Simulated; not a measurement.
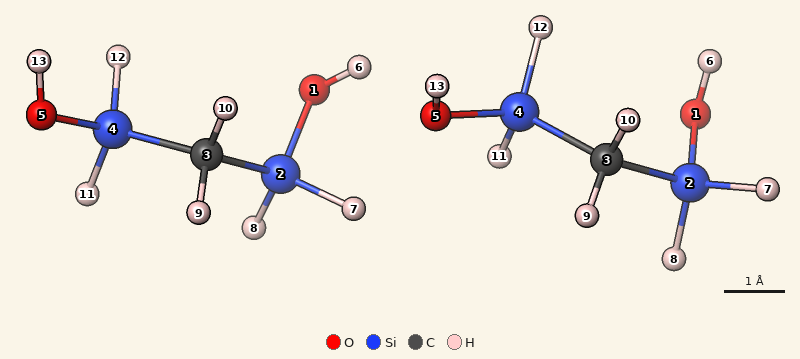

Two geometries of CH₈O₂Si₂ (coarse preliminary run), drawn at one scale. One is the start of a relaxation, the other its converged end. A ball-and-stick model, seen at a tilt.

The calculation used RKS PBE-D4/def2-SVP. (force threshold 0.03 eV/Å; at most 200 steps)

### Which geometry has the lower energy?

The right one is the relaxed one. The start comes from a force field. The largest move after the best rigid fit is that of H6, 0.97 Å. Largest moves by element: H 0.97 Å, O 0.63 Å, Si 0.32 Å, C 0.08 Å. Near-neighbour distances that change, for instance: Si4–H12 1.447 → 1.510 Å, C3–H9 1.170 → 1.112 Å, C3–Si4 1.834 → 1.892 Å, Si4–O5 1.634 → 1.687 Å. Among the angles between lasting bonds that change: O1–Si2–H7 103.0° → 111.3°, O5–Si4–H12 105.8° → 110.8°, O1–Si2–H8 109.1° → 104.5°. Among other motions, groups turn about Si2–C3 by about 35°, O1–Si2 by about 30°. The energy falls by 39.5 kJ/mol in 17 accepted moves (20 points after the start). Largest force component: 1.7 eV/Å at the start, 0.022 eV/Å at the end. The line search rejected the trial steps at points 8, 9, 18 of the run, counted from 0. The forces were under the threshold at step 14 (counted from 0), but the run went on from there.

The run behind this (13 atoms in its input) took 27 s of wall time on 4 threads of Arm Neoverse V2. The command was `dft run in.yaml --threads 4 --pin off --events-out ev --progress --plain --max-ram 10444MiB`. The host was shared, and the program was a development build.
